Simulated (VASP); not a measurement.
# zigzag Ru chain, bond 2.672 A: magnetic orders, part 4 of 5

Is zigzag Ru chain, bond 2.672 A a ferromagnet or an antiferromagnet at this level?

VASP 6.6.1, plane waves and PAW; the level of theory is named at each step.

So far, largest spin moment in the PAW sphere (μB): step 2 (magnetic order, start order fm, signs ++++) 2.73; step 3 (magnetic order, start order AFM 1, signs ++--) 2.18; step 4 (magnetic order, start order AFM 2, signs +-+-) 2.50; step 5 (magnetic order, start order ferri 3, signs +++-) 2.56.

### Step 7. No spin polarisation

This step: PBEsol, DFT+U (Ru d 2 eV); plane waves and PAW (Ru_pv) (VASP 6.6.1).

A run without spin shows what magnetism as such gains.

INCAR reads:

```
SYSTEM = Ru
PREC = Normal
ENCUT = 350
EDIFF = 1E-06
NELM = 150
ISMEAR = 1
SIGMA = 0.05
LREAL = .FALSE.
ALGO = Normal
GGA = PS
NBANDS = 34
LDAU = .TRUE.
LDAUTYPE = 2
LDAUL = 2
LDAUU = 2
LDAUJ = 0
LDAUPRINT = 1
LASPH = .TRUE.
LMAXMIX = 4
LORBIT = 11
LWAVE = .FALSE.
LCHARG = .FALSE.
NCORE = 2
AMIX = 0.2
BMIX = 1E-04
AMIX_MAG = 0.8
BMIX_MAG = 1E-04
```

POSCAR reads:

```
Ru
1.0
   12.0000000000      0.0000000000      0.0000000000
    0.0000000000     12.0000000000      0.0000000000
    0.0000000000      0.0000000000      6.4128000000
Ru
4
Direct
    0.4109333333      0.5000000000      0.0000000000
    0.4109333333      0.5000000000      0.5000000000
    0.5890666667      0.5000000000      0.2500000000
    0.5890666667      0.5000000000      0.7500000000
```

KPOINTS reads:

```
Automatic mesh
0
Gamma
1 1 7
0 0 0
```

PAW data sets: Ru_pv (PBE family, release 64).

Started as:

```
$ mpirun -np 2 vasp_std
```

The program printed:

```text
[... set-up lines as in an earlier step ...]
 entering main loop
       N       E                     dE             d eps       ncg     rms          rms(c)
DAV:   1     0.263334297961E+03    0.26333E+03   -0.24029E+04   400   0.853E+02
DAV:   2     0.236237664536E+02   -0.23971E+03   -0.23342E+03   368   0.216E+02
DAV:   3    -0.104773783400E+02   -0.34101E+02   -0.32734E+02   352   0.547E+01
DAV:   4    -0.126410276431E+02   -0.21636E+01   -0.19550E+01   390   0.113E+01
DAV:   5    -0.128330404425E+02   -0.19201E+00   -0.17477E+00   384   0.255E+00    0.848E+00
DAV:   6    -0.111579731648E+02    0.16751E+01   -0.32009E+00   326   0.949E+00    0.511E+00
DAV:   7    -0.108157596946E+02    0.34221E+00   -0.38585E+00   346   0.830E+00    0.288E+00
DAV:   8    -0.108212486445E+02   -0.54889E-02   -0.14516E-01   336   0.233E+00    0.301E+00
DAV:   9    -0.107880441653E+02    0.33204E-01   -0.77665E-03   404   0.350E-01    0.296E+00
DAV:  10    -0.106842223287E+02    0.10382E+00   -0.12847E-01   348   0.133E+00    0.274E+00
DAV:  11    -0.103809570908E+02    0.30327E+00   -0.85815E-01   330   0.316E+00    0.217E+00
DAV:  12    -0.103984919076E+02   -0.17535E-01   -0.72555E-01   370   0.112E+00    0.133E+00
DAV:  13    -0.105715700509E+02   -0.17308E+00   -0.58956E-01   274   0.200E+00    0.188E+00
DAV:  14    -0.104554340658E+02    0.11614E+00   -0.77608E-01   278   0.144E+00    0.715E-01
DAV:  15    -0.105489146454E+02   -0.93481E-01   -0.11027E-02   276   0.807E-01    0.351E-01
DAV:  16    -0.105489568698E+02   -0.42224E-04   -0.52160E-02   320   0.103E+00    0.957E-01
DAV:  17    -0.105385474397E+02    0.10409E-01   -0.17958E-02   284   0.821E-01    0.400E-01
DAV:  18    -0.105598649718E+02   -0.21318E-01   -0.43106E-03   320   0.344E-01    0.792E-01
DAV:  19    -0.105517107087E+02    0.81543E-02   -0.41380E-03   322   0.285E-01    0.744E-01
DAV:  20    -0.105438898153E+02    0.78209E-02   -0.20298E-03   308   0.151E-01    0.548E-01
DAV:  21    -0.105501822486E+02   -0.62924E-02   -0.25640E-04   274   0.948E-02    0.551E-01
DAV:  22    -0.105444848602E+02    0.56974E-02   -0.29516E-03   322   0.147E-01    0.331E-01
DAV:  23    -0.105493532771E+02   -0.48684E-02   -0.64517E-03   340   0.212E-01    0.189E-01
DAV:  24    -0.105516224250E+02   -0.22691E-02   -0.12115E-03   342   0.126E-01    0.997E-02
DAV:  25    -0.105566162855E+02   -0.49939E-02   -0.14231E-03   312   0.167E-01    0.991E-02
DAV:  26    -0.105571675548E+02   -0.55127E-03   -0.21967E-04   312   0.953E-02    0.795E-02
DAV:  27    -0.105569224818E+02    0.24507E-03   -0.12086E-04   316   0.609E-02    0.437E-02
DAV:  28    -0.105570706986E+02   -0.14822E-03   -0.79462E-05   330   0.383E-02    0.188E-02
DAV:  29    -0.105572180031E+02   -0.14730E-03   -0.12341E-05   240   0.222E-02    0.220E-02
DAV:  30    -0.105571691991E+02    0.48804E-04   -0.55488E-06   278   0.110E-02    0.149E-02
DAV:  31    -0.105572351008E+02   -0.65902E-04   -0.22479E-06   210   0.988E-03    0.146E-02
DAV:  32    -0.105572047742E+02    0.30327E-04   -0.79851E-06   272   0.120E-02    0.588E-03
DAV:  33    -0.105572526460E+02   -0.47872E-04   -0.26908E-06   208   0.101E-02    0.232E-03
DAV:  34    -0.105572670681E+02   -0.14422E-04   -0.62911E-07   168   0.575E-03    0.117E-03
DAV:  35    -0.105572687497E+02   -0.16816E-05   -0.14520E-07   136   0.289E-03    0.115E-03
DAV:  36    -0.105572691484E+02   -0.39870E-06   -0.40335E-08   136   0.131E-03
   1 F= -.10557269E+02 E0= -.10557107E+02  d E =-.487411E-03
```

Elapsed: 34 s, on 2 MPI ranks of Intel Xeon 6975P-C (Granite Rapids), shared host; peak memory 0.44 GiB.

Parts of OUTCAR (step 7):

```text
   k-points           NKPTS =      4   k-points in BZ     NKDIM =      4   number of bands    NBANDS=     34

   NELECT =      56.0000    total number of electrons

atom =   1  type =  1  l = 2

 onsite density matrix

spin component  1

  0.7355  0.0000 -0.0000 -0.0000  0.0000
  0.0000  0.6422  0.0000  0.0000  0.0000
 -0.0000  0.0000  0.6355 -0.0000 -0.0105
 -0.0000  0.0000 -0.0000  0.5388  0.0000
  0.0000  0.0000 -0.0105  0.0000  0.4717

spin component  2

 occupancies and eigenvectors

  o =  0.4710  v =  0.0000  0.0000 -0.0638 -0.0000 -0.9980  0.0000  0.0000  0.0000  0.0000  0.0000      0.0000  0.0000  0.0000  0.0000  0.0000  0.0000  0.0000  0.0000  0.0000  0.0000
  o =  0.4710  v =  0.0000  0.0000  0.0000  0.0000  0.0000  0.0000  0.0000 -0.0638 -0.0000 -0.9980      0.0000  0.0000  0.0000  0.0000  0.0000  0.0000  0.0000  0.0000  0.0000  0.0000
  o =  0.5388  v =  0.0000 -0.0000  0.0000 -1.0000  0.0000  0.0000  0.0000  0.0000  0.0000  0.0000      0.0000  0.0000  0.0000  0.0000  0.0000  0.0000  0.0000  0.0000  0.0000  0.0000
  o =  0.5388  v =  0.0000  0.0000  0.0000  0.0000  0.0000  0.0000 -0.0000  0.0000 -1.0000  0.0000      0.0000  0.0000  0.0000  0.0000  0.0000  0.0000  0.0000  0.0000  0.0000  0.0000
  o =  0.6362  v =  0.0000 -0.0000 -0.9980 -0.0000  0.0638  0.0000  0.0000  0.0000  0.0000  0.0000      0.0000  0.0000  0.0000  0.0000  0.0000  0.0000  0.0000  0.0000  0.0000  0.0000
  o =  0.6362  v =  0.0000  0.0000  0.0000  0.0000  0.0000  0.0000 -0.0000 -0.9980 -0.0000  0.0638      0.0000  0.0000  0.0000  0.0000  0.0000  0.0000  0.0000  0.0000  0.0000  0.0000
  o =  0.6422  v =  0.0000 -1.0000  0.0000  0.0000 -0.0000  0.0000  0.0000  0.0000  0.0000  0.0000      0.0000  0.0000  0.0000  0.0000  0.0000  0.0000  0.0000  0.0000  0.0000  0.0000
  o =  0.6422  v =  0.0000  0.0000  0.0000  0.0000  0.0000  0.0000 -1.0000  0.0000  0.0000 -0.0000      0.0000  0.0000  0.0000  0.0000  0.0000  0.0000  0.0000  0.0000  0.0000  0.0000
  o =  0.7355  v =  1.0000  0.0000  0.0000  0.0000  0.0000  0.0000  0.0000  0.0000  0.0000  0.0000      0.0000  0.0000  0.0000  0.0000  0.0000  0.0000  0.0000  0.0000  0.0000  0.0000
  o =  0.7355  v =  0.0000  0.0000  0.0000  0.0000  0.0000  1.0000  0.0000  0.0000  0.0000  0.0000      0.0000  0.0000  0.0000  0.0000  0.0000  0.0000  0.0000  0.0000  0.0000  0.0000

atom =   2  type =  1  l = 2

 onsite density matrix

spin component  1

  0.7355  0.0000  0.0000 -0.0000 -0.0000
  0.0000  0.6422 -0.0000  0.0000 -0.0000
  0.0000 -0.0000  0.6355  0.0000 -0.0105
 -0.0000  0.0000  0.0000  0.5388  0.0000
 -0.0000 -0.0000 -0.0105  0.0000  0.4717

spin component  2

 occupancies and eigenvectors

  o =  0.4710  v =  0.0000  0.0000 -0.0638 -0.0000 -0.9980  0.0000  0.0000  0.0000  0.0000  0.0000      0.0000  0.0000  0.0000  0.0000  0.0000  0.0000  0.0000  0.0000  0.0000  0.0000
  o =  0.4710  v =  0.0000  0.0000  0.0000  0.0000  0.0000  0.0000  0.0000 -0.0638 -0.0000 -0.9980      0.0000  0.0000  0.0000  0.0000  0.0000  0.0000  0.0000  0.0000  0.0000  0.0000
  o =  0.5388  v =  0.0000 -0.0000 -0.0000  1.0000 -0.0000  0.0000  0.0000  0.0000  0.0000  0.0000      0.0000  0.0000  0.0000  0.0000  0.0000  0.0000  0.0000  0.0000  0.0000  0.0000
  o =  0.5388  v =  0.0000  0.0000  0.0000  0.0000  0.0000  0.0000 -0.0000 -0.0000  1.0000 -0.0000      0.0000  0.0000  0.0000  0.0000  0.0000  0.0000  0.0000  0.0000  0.0000  0.0000
  o =  0.6362  v =  0.0000  0.0000  0.0000  0.0000  0.0000  0.0000 -0.0000 -0.9980 -0.0000  0.0638      0.0000  0.0000  0.0000  0.0000  0.0000  0.0000  0.0000  0.0000  0.0000  0.0000
  o =  0.6362  v =  0.0000 -0.0000 -0.9980 -0.0000  0.0638  0.0000  0.0000  0.0000  0.0000  0.0000      0.0000  0.0000  0.0000  0.0000  0.0000  0.0000  0.0000  0.0000  0.0000  0.0000
  o =  0.6422  v =  0.0000  0.0000  0.0000  0.0000  0.0000  0.0000  1.0000 -0.0000  0.0000  0.0000      0.0000  0.0000  0.0000  0.0000  0.0000  0.0000  0.0000  0.0000  0.0000  0.0000
[...]
o =  0.6422  v =  0.0000 -1.0000 -0.0000  0.0000  0.0000  0.0000  0.0000  0.0000  0.0000  0.0000      0.0000  0.0000  0.0000  0.0000  0.0000  0.0000  0.0000  0.0000  0.0000  0.0000
  o =  0.7355  v =  1.0000  0.0000  0.0000  0.0000  0.0000  0.0000  0.0000  0.0000  0.0000  0.0000      0.0000  0.0000  0.0000  0.0000  0.0000  0.0000  0.0000  0.0000  0.0000  0.0000
  o =  0.7355  v =  0.0000  0.0000  0.0000  0.0000  0.0000  1.0000  0.0000  0.0000  0.0000  0.0000      0.0000  0.0000  0.0000  0.0000  0.0000  0.0000  0.0000  0.0000  0.0000  0.0000

atom =   4  type =  1  l = 2

 onsite density matrix

spin component  1

  0.7355  0.0000 -0.0000 -0.0000  0.0000
  0.0000  0.6422 -0.0000  0.0000  0.0000
 -0.0000 -0.0000  0.6355  0.0000 -0.0105
 -0.0000  0.0000  0.0000  0.5388  0.0000
  0.0000  0.0000 -0.0105  0.0000  0.4717

spin component  2

 occupancies and eigenvectors

  o =  0.4710  v =  0.0000 -0.0000 -0.0638 -0.0000 -0.9980  0.0000  0.0000  0.0000  0.0000  0.0000      0.0000  0.0000  0.0000  0.0000  0.0000  0.0000  0.0000  0.0000  0.0000  0.0000
  o =  0.4710  v =  0.0000  0.0000  0.0000  0.0000  0.0000  0.0000 -0.0000 -0.0638 -0.0000 -0.9980      0.0000  0.0000  0.0000  0.0000  0.0000  0.0000  0.0000  0.0000  0.0000  0.0000
  o =  0.5388  v =  0.0000 -0.0000 -0.0000 -1.0000  0.0000  0.0000  0.0000  0.0000  0.0000  0.0000      0.0000  0.0000  0.0000  0.0000  0.0000  0.0000  0.0000  0.0000  0.0000  0.0000
  o =  0.5388  v =  0.0000  0.0000  0.0000  0.0000  0.0000  0.0000 -0.0000 -0.0000 -1.0000  0.0000      0.0000  0.0000  0.0000  0.0000  0.0000  0.0000  0.0000  0.0000  0.0000  0.0000
  o =  0.6362  v =  0.0000  0.0000  0.0000  0.0000  0.0000  0.0000 -0.0000  0.9980 -0.0000 -0.0638      0.0000  0.0000  0.0000  0.0000  0.0000  0.0000  0.0000  0.0000  0.0000  0.0000
  o =  0.6362  v =  0.0000 -0.0000  0.9980 -0.0000 -0.0638  0.0000  0.0000  0.0000  0.0000  0.0000      0.0000  0.0000  0.0000  0.0000  0.0000  0.0000  0.0000  0.0000  0.0000  0.0000
  o =  0.6422  v =  0.0000  0.0000  0.0000  0.0000  0.0000  0.0000  1.0000  0.0000 -0.0000 -0.0000      0.0000  0.0000  0.0000  0.0000  0.0000  0.0000  0.0000  0.0000  0.0000  0.0000
  o =  0.6422  v =  0.0000  1.0000  0.0000 -0.0000 -0.0000  0.0000  0.0000  0.0000  0.0000  0.0000      0.0000  0.0000  0.0000  0.0000  0.0000  0.0000  0.0000  0.0000  0.0000  0.0000
  o =  0.7355  v =  1.0000  0.0000  0.0000  0.0000  0.0000  0.0000  0.0000  0.0000  0.0000  0.0000      0.0000  0.0000  0.0000  0.0000  0.0000  0.0000  0.0000  0.0000  0.0000  0.0000
  o =  0.7355  v =  0.0000  0.0000  0.0000  0.0000  0.0000  1.0000  0.0000  0.0000  0.0000  0.0000      0.0000  0.0000  0.0000  0.0000  0.0000  0.0000  0.0000  0.0000  0.0000  0.0000

 E-fermi :  -3.3720

 k-point     1 :       0.0000    0.0000    0.0000
  band No.  band energies     occupation
    ...
     25      -3.5491      2.00001
     26      -3.5491      2.00001
     27      -3.4547      2.04107
     28      -3.4547      2.04108
     29      -3.3759      1.13420
     30      -3.3041     -0.06648
     31      -3.3041     -0.06647
     32      -3.0371     -0.00000
     33      -2.7757     -0.00000
     34      -2.1237      0.00000

 k-point     2 :       0.0000    0.0000    0.1429
  band No.  band energies     occupation
    ...
     25      -3.6467      2.00000
     26      -3.5500      2.00001
     27      -3.5320      2.00006
     28      -3.4468      2.05568
     29      -3.3589      0.57282
     30      -3.3334      0.03528
     31      -3.1359     -0.00000
     32      -3.1349     -0.00000
     33      -2.6634     -0.00000
     34      -2.2871      0.00000

  Total      -16.3137226     -0.6131029    -26.0197001      0.0000000      0.0000000      0.0000000
  in kB      -28.3043683     -1.0637357    -45.1442749      0.0000000      0.0000000      0.0000000
  external PRESSURE =     -24.8374596 kB  Pullay stress =       0.0000000 kB

 POSITION                                       TOTAL-FORCE (eV/Angst)
 -----------------------------------------------------------------------------------
      4.93120      6.00000      0.00000         3.660849      0.000000      0.000000
      4.93120      6.00000      3.20640         3.660849      0.000000      0.000000
      7.06880      6.00000      1.60320        -3.660849     -0.000000     -0.000000
      7.06880      6.00000      4.80960        -3.660849     -0.000000     -0.000000
 -----------------------------------------------------------------------------------
    total drift:                                0.000000      0.000000      0.000000

  FREE ENERGIE OF THE ION-ELECTRON SYSTEM (eV)
  ---------------------------------------------------
  free  energy   TOTEN  =       -10.5572691484 eV

  energy  without entropy=      -10.5567817379  energy(sigma->0) =      -10.55710668

[... 8 parts as in an earlier step ...]

[... 5 further parts left out ...]
```

A U on the itinerant d states of such a compound is hard to justify; it moves the bands at the Fermi level.

Numbers from this step:

```yaml
electronic_cycles: 36
free_energy_toten: -10.56 eV
energy_at_zero_smearing: -10.56 eV
fermi_energy: -3.372 eV
```

Force by atom:

| atom | x (eV/Å) | y (eV/Å) | z (eV/Å) | size |
| --- | --- | --- | --- | --- |
| Ru1 | 3.66 | 0.00 | 0.00 | 3.66 |
| Ru2 | 3.66 | 0.00 | 0.00 | 3.66 |
| Ru3 | -3.66 | 0.00 | 0.00 | 3.66 |
| Ru4 | -3.66 | 0.00 | 0.00 | 3.66 |

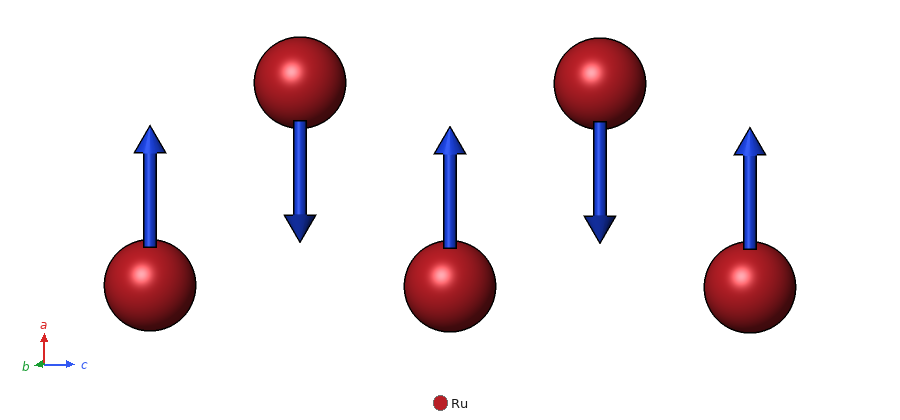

Force as arrows, the longest 3.66 eV/Å. Some periodic images of atoms are drawn too.

Energy at zero smearing: -10.55711 eV.

### Step 8. Summary

This step: collinear magnetic orders, PBEsol, DFT+U (Ru d 2 eV); plane waves and PAW (VASP 6.6.1).

This step runs nothing: it gathers the runs above.

This step gave:

```
mean moment in the lowest run : 2.725 μB
```

Orders, by row:

| order | signs | energy above the lowest (meV/magnetic atom) | total moment (μB) | mean moment on carriers (μB) | gap on the mesh (eV) | signs at the end, of the atoms given a moment |
| --- | --- | --- | --- | --- | --- | --- |
| fm | ++++ | 0 | 12.26 | 2.725 | 0 | ++++ |
| afm 1 | ++-- | 353 | 0 | 2.177 | 0.2192 | ++-- |
| afm 2 | +-+- | 365.4 | 0 | 2.501 | 0 | +-+- |
| ferri 3 | +++- | 155.4 | 5.146 | 2.377 | 0 | +++- |
| nm |  | 1248 | 0 | 0 | 0 | - |

(Continued in part 5 of 5.)

[Lines on the potential files, build, host, timing and source positions are cut from VASP's logs without a mark.]

[Logs are printed without paths, hosts, clocks, repeated set-up lines and the standing remarks that a program may print on its own settings, such as how far it seeks lower states.]

[Hosts, paths, dates, database ids (printed as entryN), source tags and the programs' standing remarks are cut or masked in the printed files.]

[Runs that stopped without an error message from VASP are left out.]

[In band tables of VASP the shares of atoms and orbitals are scaled to a sum of 1 inside the atoms' spheres.]
